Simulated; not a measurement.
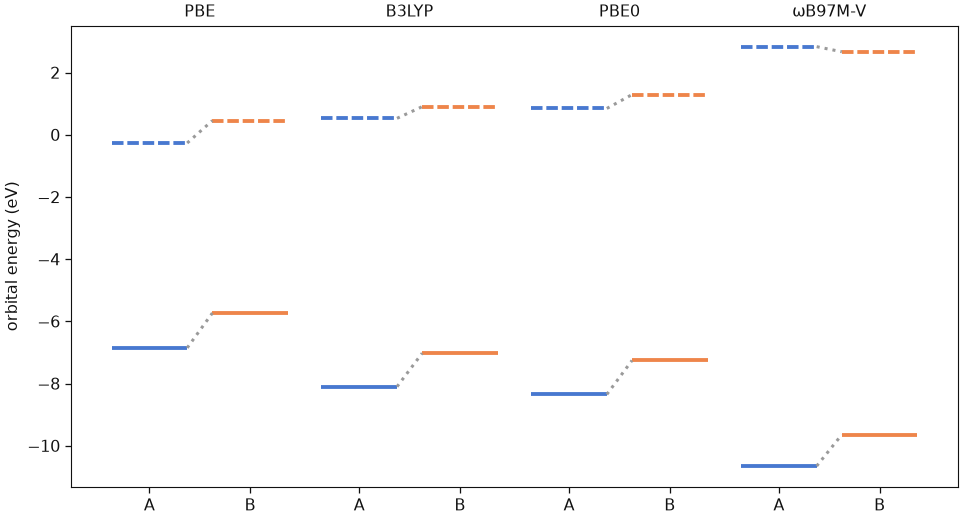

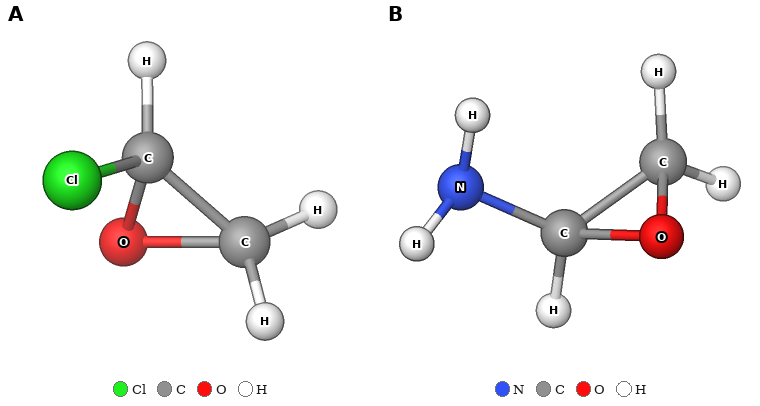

One change: A, C₂H₃ClO (SMILES Cl[C@H]1CO1), becomes B, C₂H₅NO (SMILES N[C@H]1CO1). Cl on C is replaced by NH₂. HOMO (solid) and LUMO (dashed) computed in def2-TZVPP at PBE0-D4/def2-TZVP geometries, both minima by their frequencies, gas phase. Empty levels above zero depend strongly on the basis.

> What does the change do to HOMO and LUMO?

PBE: the HOMO rises by 1.12 eV, the LUMO rises by 0.72 eV, and the separation goes from 6.59 to 6.19 eV. B3LYP: the HOMO rises by 1.08 eV, the LUMO rises by 0.38 eV, and the separation goes from 8.63 to 7.93 eV. PBE0: the HOMO rises by 1.09 eV, the LUMO rises by 0.45 eV, and the separation goes from 9.20 to 8.55 eV. ωB97M-V: the HOMO rises by 1.01 eV, the LUMO falls by 0.16 eV, and the separation goes from 13.49 to 12.31 eV.

> Do the functionals agree on the effect?

Not on every direction; the HOMO shift lies between 1.01 and 1.12 eV and the LUMO shift between −0.16 and 0.72 eV, while the separations themselves differ by up to 6.9 eV between functionals.
